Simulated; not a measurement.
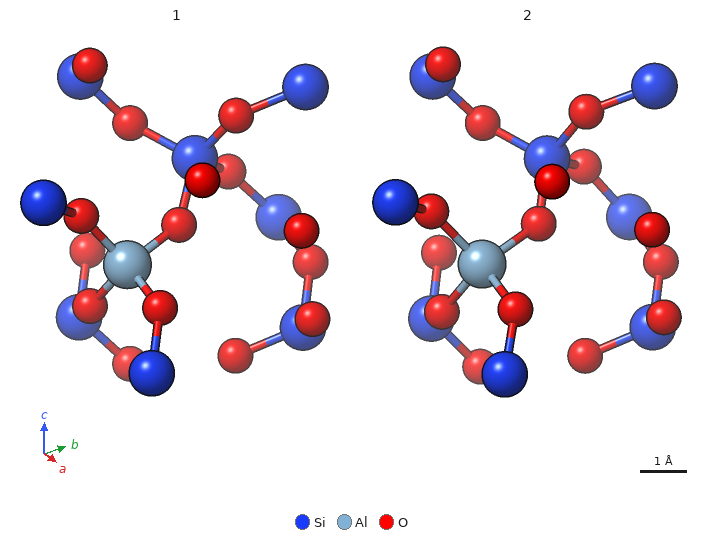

Two geometries of a defect cell of composition Si$_{53}$AlO$_{108}$ (cell charge −1), drawn at one scale. One is the start of a relaxation, the other its converged end. A ball-and-stick model of the atoms within 4.2 Å of the atom that moves most (axes of the cell of the calculation (origin shifted)), seen slightly off an axis.

The calculation used an electronic-structure code, DFT, PBEsol, PAW, plane waves. Settings: plane-wave cutoff 420 eV; k-point mesh 1 × 1 × 1; mesh shifted by (0.25, 0.25, 0.25); no spin polarisation; atoms relaxed in a fixed cell; force threshold 0.03 eV/Å; at most 80 steps.

Question: Which of the two is the end point?

Answer: Structure 2 is the relaxed one. The atom that moves furthest is an O atom (0.22 Å along [1 3 0]). Largest moves by element: O 0.22 Å, Si 0.09 Å, Al 0.08 Å. The cell stays as it was. Among the contacts that change: Al–O 1.594 → 1.738 Å, Al–O 1.634 → 1.743 Å, O–Si 1.674 → 1.581 Å, O–Si 1.653 → 1.583 Å. Among the angles between lasting bonds that change: Si–O–Si 143.8° → 136.7°, Si–O–Al 145.2° → 138.2°, Si–O–Al 144.1° → 138.0°. Over 4 geometry steps the energy falls by 4.470 eV per cell of the calculation. Largest force component: 5.8 eV/Å at the start, 0.025 eV/Å at the end.

Limits of the set-up: the cell is charged, on a uniform background, and energies carry no finite-size correction.

Run time: the PBEsol relaxation behind this (162 atoms in its input) took 14 s on one NVIDIA GB300 GPU, with 8 threads of Arm Neoverse V2. Command: `dft run in.yaml --threads 8 --pin off --max-ram 118750MiB --runs-dir r --events-out ev --progress --plain --backend cuda --devices 0,`. The host was shared, and the program was a development build.
